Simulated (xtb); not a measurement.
# C3H6AlN (SMILES C1#[N+][AlH2-][CH2]C1) at GFN2-xTB

Aim: the electronic atomisation energy of C3H6AlN at GFN2-xTB, from 5 runs. 

The results are computed with xtb 6.7.1.

**1. The structure to begin with**

C3H6AlN has 11 atoms, charge 0, and is taken as a singlet. SMILES: `C1#[N+][AlH2-][CH2]C1`. Geometry: a GFN2-xTB relaxation, a rough one for these elements and not checked as a minimum. This is one conformer, not always the lowest.

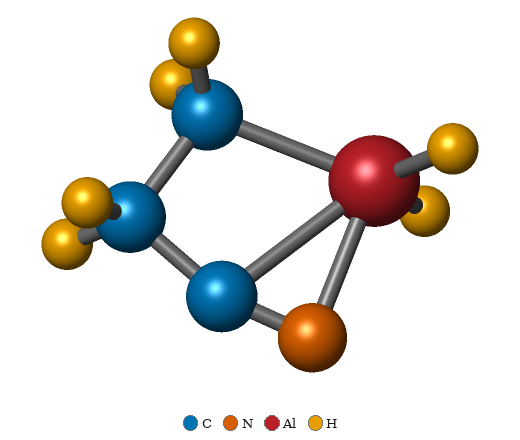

Viewed from a chosen angle; carbon blue, nitrogen orange, aluminium red, hydrogen amber.

**2. Energy and gradient at GFN2-xTB**

input.xyz reads:

```xyz
11

C      1.23131    -0.28745    -0.40223
N      1.83024     0.68205    -0.17471
Al     0.07665     1.47815     0.55155
C     -0.91793    -0.31006     0.09398
C      0.18337    -1.23975    -0.51780
H      0.43825     1.71160     2.03433
H     -0.13902     2.66232    -0.41453
H     -1.72698    -0.21202    -0.63976
H     -1.36053    -0.82620     0.95455
H      0.38325    -2.13635     0.06940
H      0.00139    -1.52228    -1.55479
```

On the command line:

```console
$ xtb input.xyz --grad --gfn2 -P 1 | tee out.txt
```

The program printed:

```text
* xtb version 6.7.1
[...]
          :  # basis functions                  32          :
[...]
          :  # electrons                        26          :
[...]
          :  Hamiltonian                  GFN2-xTB          :
[...]
          :  net charge                          0          :
          :  unpaired electrons                  0          :
[...]
   *** convergence criteria satisfied after 13 iterations ***
[...]
         ::                     SUMMARY                     ::
         :::::::::::::::::::::::::::::::::::::::::::::::::::::
         :: total energy             -13.425206425549 Eh    ::
         :: gradient norm              0.000784173117 Eh/a0 ::
         :: HOMO-LUMO gap              3.439352640608 eV    ::
         ::.................................................::
         :: SCC energy               -13.640972312952 Eh    ::
         :: -> isotropic ES            0.037267264769 Eh    ::
         :: -> anisotropic ES          0.005822419143 Eh    ::
         :: -> anisotropic XC          0.012542699479 Eh    ::
         :: -> dispersion             -0.006639682677 Eh    ::
         :: repulsion energy           0.215765887403 Eh    ::
         :: add. restraining           0.000000000000 Eh    ::
         :: total charge               0.000000000000 e     ::
         :::::::::::::::::::::::::::::::::::::::::::::::::::::
[...]
        13        2.0000           -0.3856383             -10.4938 (HOMO)
        14                         -0.2592444              -7.0544 (LUMO)
[...]
          | TOTAL ENERGY              -13.425206425549 Eh   |
          | GRADIENT NORM               0.000784173117 Eh/α |
          | HOMO-LUMO GAP               3.439352640608 eV   |
           -------------------------------------------------
[...]
```

Standard error:

```text
normal termination of xtb
```

Wall time 0.038 s (1 thread of Intel Xeon 6975P-C (Granite Rapids), shared host).

**3. The Al atom: the energy at GFN2-xTB**

input.xyz reads:

```xyz
1

Al     0.000000     0.000000     0.000000
```

Run the same way, it converges to -0.90533 Eh (log not shown).

**4. The C atom: a single-point energy at GFN2-xTB**

struc.xyz reads:

```xyz
1

C      0.00000000     0.00000000     0.00000000
```

On the command line:

```console
$ xtb struc.xyz --gfn 2 -u 2 > out.txt 2> xtb.err
```

The program printed:

```text
* xtb version 6.7.1
[...]
          :  # basis functions                   4          :
[...]
          :  # electrons                         4          :
[...]
          :  Hamiltonian                  GFN2-xTB          :
[...]
          :  net charge                          0          :
          :  unpaired electrons                  2          :
[...]
   *** convergence criteria satisfied after 45 iterations ***
[...]
         ::                     SUMMARY                     ::
         :::::::::::::::::::::::::::::::::::::::::::::::::::::
         :: total energy              -1.793296371365 Eh    ::
         :: gradient norm              0.000000000000 Eh/a0 ::
         :: HOMO-LUMO gap              0.000000000000 eV    ::
         ::.................................................::
         :: SCC energy                -1.793296371365 Eh    ::
         :: -> isotropic ES           -0.025000000000 Eh    ::
         :: -> anisotropic ES          0.000000000000 Eh    ::
         :: -> anisotropic XC          0.000000000000 Eh    ::
         :: -> dispersion              0.000000000000 Eh    ::
         :: repulsion energy           0.000000000000 Eh    ::
         :: add. restraining           0.000000000000 Eh    ::
         :: total charge               0.000000000000 e     ::
         :::::::::::::::::::::::::::::::::::::::::::::::::::::
[...]
         3        0.6667           -0.4732266             -12.8772 (HOMO)
         4        0.6667           -0.4732266             -12.8772 (LUMO)
[...]
          | TOTAL ENERGY               -1.793296371365 Eh   |
          | GRADIENT NORM               0.000000000000 Eh/α |
          | HOMO-LUMO GAP               0.000000000000 eV   |
           -------------------------------------------------
[...]
```

Standard error:

```text
normal termination of xtb
```

Wall time 0.026 s (1 thread of Intel Xeon 6975P-C (Granite Rapids), shared host).

**5. The H atom: a single-point energy at GFN2-xTB**

coord reads:

```
$coord
      0.000000000000      0.000000000000      0.000000000000  h
$end
```

Run the same way, it converges to -0.39348 Eh (log not shown).

**6. The N atom: a single-point energy at GFN2-xTB**

mol.xyz reads:

```xyz
1

N      0.000000     0.000000     0.000000
```

Run the same way, it converges to -2.60582 Eh (log not shown).

**7. What came out**

At GFN2-xTB:

| quantity | value |
| --- | --- |
| molecule: total energy | -13.42521 Eh |
| molecule: dipole moment | 4.96 D |
| molecule: HOMO energy | -10.49 eV |
| molecule: LUMO energy | -7.05 eV |
| molecule: HOMO–LUMO gap | 3.44 eV |
| molecule: dispersion energy | -17.43 kJ/mol |
| molecule: largest force on an atom | 0.028 eV/Å |
| molecule: mean polarisability (D4 model) | 67.5 bohr³ |
| Al atom: total energy | -0.90533 Eh |
| Al atom: dipole moment | 0.00 D |
| Al atom: HOMO energy (partly filled) | -5.93 eV |
| Al atom: LUMO energy | -5.93 eV |
| Al atom: mean polarisability (D4 model) | 60.9 bohr³ |
| C atom: total energy | -1.79330 Eh |
| C atom: dipole moment | 0.00 D |
| C atom: HOMO energy (partly filled) | -12.88 eV |
| C atom: LUMO energy | -12.88 eV |
| C atom: mean polarisability (D4 model) | 12.3 bohr³ |
| H atom: total energy | -0.39348 Eh |
| H atom: dipole moment | 0.00 D |
| H atom: HOMO energy (partly filled) | -10.71 eV |
| H atom: mean polarisability (D4 model) | 5.0 bohr³ |
| N atom: total energy | -2.60582 Eh |
| N atom: dipole moment | 0.00 D |
| N atom: HOMO energy (partly filled) | -12.67 eV |
| N atom: mean polarisability (D4 model) | 7.5 bohr³ |
| electronic atomisation energy | 59.138 eV |

The method runs without spin polarisation, so open shells lack the exchange term that lowers high spin: such energies come out too high. Taking the molecule apart into free atoms costs 59.14 eV (1364 kcal/mol), before zero-point energy and without spin-orbit coupling. Tight-binding and semi-empirical models aren't fitted to free atoms, so this value can be far from the true one. Mulliken charges (molecule) run from -0.18 on N2 to +0.35 on Al3.
